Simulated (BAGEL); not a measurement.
**CH5BS+ (SMILES B[S+]C) at UHF/6-31G(d) (density fitting with qzvpp-jkfit, spherical functions)**

Aim: the vertical electron affinity of CH5BS+ at UHF/6-31G* (density fitting with qzvpp-jkfit, spherical functions), from 2 runs. 

The results are computed with BAGEL 1.2.2.

5 further runs of the same task are left out: 3 that didn't finish, 2 set aside as unsound or not needed.

## 1. Starting point

CH5BS+: 8 atoms, total charge +1, spin state doublet. SMILES: `B[S+]C`. The coordinates come from a GFN2-xTB relaxation.

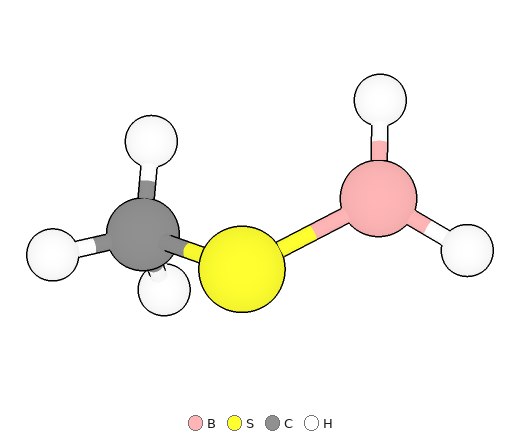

Viewed from a chosen angle; boron pink, sulfur yellow, carbon grey, hydrogen white.

## 2. The energy at UHF/6-31G(d) (density fitting with qzvpp-jkfit, spherical functions)

File hf.json:

```json
{ "bagel" : [

{
  "title" : "molecule",
  "basis" : "6-31gs.json",
  "df_basis" : "qzvpp-jkfit",
  "angstrom" : "true",
  "geometry" : [
    { "atom" : "B", "xyz" : [   -0.979500,    0.821120,   -0.940280 ] },
    { "atom" : "S", "xyz" : [    0.467310,   -0.214660,   -1.008690 ] },
    { "atom" : "C", "xyz" : [    0.801370,   -0.657040,    0.702660 ] },
    { "atom" : "H", "xyz" : [   -1.825100,    0.655130,   -1.728490 ] },
    { "atom" : "H", "xyz" : [   -1.063330,    1.684820,   -0.160770 ] },
    { "atom" : "H", "xyz" : [    0.687880,    0.204010,    1.358430 ] },
    { "atom" : "H", "xyz" : [    1.809980,   -1.063270,    0.751650 ] },
    { "atom" : "H", "xyz" : [    0.101390,   -1.430120,    1.025490 ] }
  ]
},
{
  "title" : "uhf",
  "charge" : 1,
  "nopen" : 1
},
{
  "title" : "print",
  "file" : "orbitals.molden",
  "orbitals" : "true"
}

]}
```

The basis set 6-31G* is read from a file made from the Basis Set Exchange's data (not shown).

Started as:

```console
$ BAGEL_NUM_THREADS=1 BAGEL hf.json > hf.out
```

Standard output:

```text
* using 1 threads per process

  ===============================================================
  ===============================================================

  *** Geometry ***

  { "atom" : "B", "xyz" : [     -1.850987,      1.551692,     -1.776872 ] },
  { "atom" : "S", "xyz" : [      0.883088,     -0.405649,     -1.906148 ] },
  { "atom" : "C", "xyz" : [      1.514370,     -1.241626,      1.327835 ] },
  { "atom" : "H", "xyz" : [     -3.448939,      1.238016,     -3.266373 ] },
  { "atom" : "H", "xyz" : [     -2.009402,      3.183848,     -0.303811 ] },
  { "atom" : "H", "xyz" : [      1.299905,      0.385523,      2.567061 ] },
  { "atom" : "H", "xyz" : [      3.420366,     -2.009289,      1.420413 ] },
  { "atom" : "H", "xyz" : [      0.191599,     -2.702535,      1.937895 ] },

  Number of auxiliary basis functions:      368

  Since a DF basis is specified, we compute 2- and 3-index integrals:
    o Being stored without compression. Storage requirement is 0.009 GB

  Number of basis functions:       56
  Number of electrons      :       32

    * METHOD: MOLECULE                             0.08

  *** Open-shell HF ***

  === Nuclear Repulsion ===
    94.3873949232

      * DIIS with orbital gradients will be used.

  === UHF iteration (6-31gs.json) ===
      0       -462.56949781          0.02768816           0.03
      1       -462.64655396          0.00864075           0.03
      2       -462.65748407          0.00348886           0.03
      3       -462.65993398          0.00160579           0.03
      4       -462.66084222          0.00053586           0.03
      5       -462.66098789          0.00024716           0.03
      6       -462.66103663          0.00011085           0.03
      7       -462.66105111          0.00008184           0.03
      8       -462.66106461          0.00004298           0.03
      9       -462.66106747          0.00002442           0.03
     10       -462.66106838          0.00001311           0.03
     11       -462.66106872          0.00000581           0.03
     12       -462.66106878          0.00000291           0.03
     13       -462.66106879          0.00000110           0.03
     14       -462.66106879          0.00000064           0.03
     15       -462.66106879          0.00000041           0.03
     16       -462.66106879          0.00000023           0.03
     17       -462.66106879          0.00000015           0.03
     18       -462.66106879          0.00000011           0.03
     19       -462.66106879          0.00000008           0.03
     20       -462.66106879          0.00000004           0.03
     21       -462.66106879          0.00000002           0.03
     22       -462.66106879          0.00000001           0.03
     23       -462.66106879          0.00000001           0.03
    * SCF iteration converged.

    * S^2 (UHF) is 0.7625

    * Permanent dipole moment:
           (    0.179466,    -0.017129,    -0.302454) a.u.

    * METHOD: UHF                                  0.73

    * METHOD: PRINT                                0.00

  ===============================================================
```

It took 1.2 s on 1 thread of Intel Xeon 6975P-C (Granite Rapids), shared host; peak memory 0.078 GiB.

## 3. Singlet neutral CH5BS

File input.json:

```json
{ "bagel" : [

{
  "title" : "molecule",
  "basis" : "6-31gs.json",
  "df_basis" : "qzvpp-jkfit",
  "angstrom" : true,
  "geometry" : [
    { "atom" : "B", "xyz" : [      -0.979500,       0.821120,      -0.940280 ] },
    { "atom" : "S", "xyz" : [       0.467310,      -0.214660,      -1.008690 ] },
    { "atom" : "C", "xyz" : [       0.801370,      -0.657040,       0.702660 ] },
    { "atom" : "H", "xyz" : [      -1.825100,       0.655130,      -1.728490 ] },
    { "atom" : "H", "xyz" : [      -1.063330,       1.684820,      -0.160770 ] },
    { "atom" : "H", "xyz" : [       0.687880,       0.204010,       1.358430 ] },
    { "atom" : "H", "xyz" : [       1.809980,      -1.063270,       0.751650 ] },
    { "atom" : "H", "xyz" : [       0.101390,      -1.430120,       1.025490 ] }
  ]
},

{ "title" : "hf" },

{ "title" : "print", "file" : "orbitals.molden", "orbitals" : true }

]}
```

The basis set 6-31G* is read from a file made from the Basis Set Exchange's data (not shown).

Started as:

```console
$ BAGEL_NUM_THREADS=1 BAGEL input.json > input.out
```

Standard output:

```text
* using 1 threads per process

  ===============================================================
  ===============================================================

  *** Geometry ***

  { "atom" : "B", "xyz" : [     -1.850987,      1.551692,     -1.776872 ] },
  { "atom" : "S", "xyz" : [      0.883088,     -0.405649,     -1.906148 ] },
  { "atom" : "C", "xyz" : [      1.514370,     -1.241626,      1.327835 ] },
  { "atom" : "H", "xyz" : [     -3.448939,      1.238016,     -3.266373 ] },
  { "atom" : "H", "xyz" : [     -2.009402,      3.183848,     -0.303811 ] },
  { "atom" : "H", "xyz" : [      1.299905,      0.385523,      2.567061 ] },
  { "atom" : "H", "xyz" : [      3.420366,     -2.009289,      1.420413 ] },
  { "atom" : "H", "xyz" : [      0.191599,     -2.702535,      1.937895 ] },

  Number of auxiliary basis functions:      368

  Since a DF basis is specified, we compute 2- and 3-index integrals:
    o Being stored without compression. Storage requirement is 0.009 GB

  Number of basis functions:       56
  Number of electrons      :       32

    * METHOD: MOLECULE                             0.11

  *** RHF ***

  === Nuclear Repulsion ===
    94.3873949232

      * DIIS with orbital gradients will be used.

  === RHF iteration (6-31gs.json) ===
      0       -462.91773523          0.01209935           0.02
      1       -462.96302459          0.00335544           0.02
      2       -462.96688070          0.00132608           0.02
      3       -462.96744254          0.00024246           0.01
      4       -462.96747708          0.00009298           0.02
      5       -462.96748479          0.00002991           0.02
      6       -462.96748575          0.00001056           0.02
      7       -462.96748588          0.00000337           0.02
      8       -462.96748589          0.00000108           0.02
      9       -462.96748589          0.00000035           0.02
     10       -462.96748589          0.00000012           0.02
     11       -462.96748589          0.00000004           0.02
     12       -462.96748589          0.00000002           0.02
     13       -462.96748589          0.00000001           0.02
    * SCF iteration converged.

    * Permanent dipole moment:
           (    0.037145,     0.027583,    -0.663363) a.u.

    * METHOD: HF                                   0.33

    * METHOD: PRINT                                0.01

  ===============================================================
```

Wall time 0.83 s (1 thread of Intel Xeon 6975P-C (Granite Rapids), shared host); peak memory 0.078 GiB.

## 4. What came out

Level: UHF/6-31G* (density fitting with qzvpp-jkfit, spherical functions).

| quantity | value |
| --- | --- |
| doublet CH5BS+: total energy | -462.66107 Eh |
| doublet CH5BS+: ⟨S²⟩ | 0.762 |
| singlet neutral CH5BS: total energy | -462.96749 Eh |
| singlet neutral CH5BS: dipole moment | 1.69 D |
| singlet neutral CH5BS: HOMO energy | -9.65 eV |
| singlet neutral CH5BS: LUMO energy | 2.33 eV |
| singlet neutral CH5BS: HOMO–LUMO gap | 11.98 eV |
| vertical electron affinity (to the singlet neutral) | 8.338 eV |

What this shows: At fixed nuclei the extra electron is bound by 8.34 eV (192 kcal/mol).
